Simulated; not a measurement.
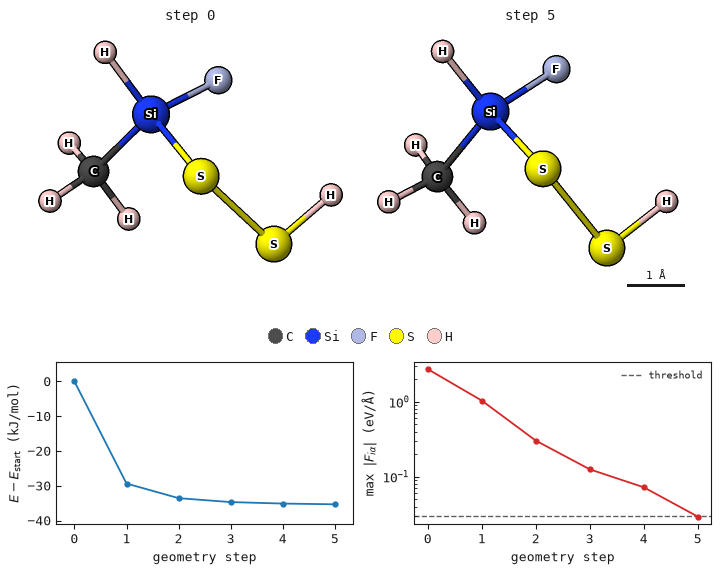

First and last geometry of a relaxation of CH₅FS₂Si (coarse preliminary run), with the history of the run. The picture is a ball-and-stick view, seen at a tilt.

The start comes from a force field.

The calculation used RKS PBE-D4/def2-SVP. Set-up: force threshold 0.03 eV/Å; at most 200 steps.

Question: Did the run converge, and what did it change?

Answer: It converged. Over 5 geometry steps the energy falls by 35.3 kJ/mol. Largest force component: 2.7 eV/Å at the start, 0.029 eV/Å at the end. The atom that moves furthest after the best rigid fit is an H atom (0.21 Å). Largest moves by element: H 0.21 Å, F 0.20 Å, S 0.16 Å, C 0.11 Å, Si 0.05 Å. Among the contacts that change: S–S 2.034 → 2.122 Å, F–Si 1.578 → 1.644 Å, C–H 1.045 → 1.109 Å, C–Si 1.809 → 1.865 Å. Bond angles that change, for instance: S–Si–H 110.4° → 104.3°, Si–C–H 115.7° → 109.9°, C–Si–H 108.9° → 114.1°.

The run behind this (10 atoms in its input) took 7 s of wall time on 4 threads of AMD EPYC 7B13. Launch command: `dft run in.yaml --threads 4 --pin off --events-out ev --progress --plain --max-ram 10444MiB`. The host was shared with other jobs. The program was a development build.
